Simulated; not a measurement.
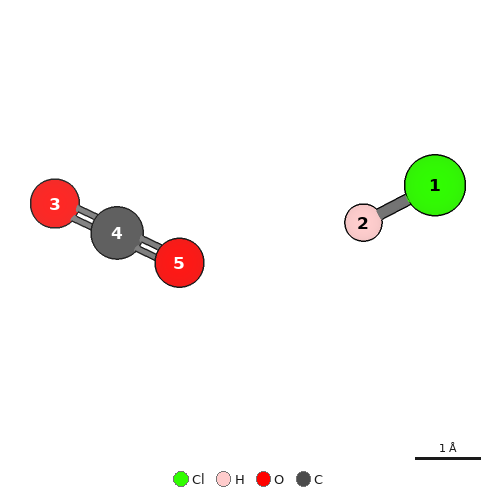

Simulated data, not a measurement (program: the program).

Atoms carry their numbers in the input. Geometry: a pair of rigid molecules at a changed separation.

Describe the coordination of atom 4.

C4 has 2 neighbours (O3 at 1.15, O5 at 1.16 Å); the arrangement is linear.

Which bond is the longest?

Cl1–H2, 1.282 Å.

Run time: the PBE-D4/def2-TZVPPD run behind this (5 atoms in its input) took 1.7 s of wall time on 2 threads of Arm Neoverse V1. The host was shared with other jobs. The program was a development build.
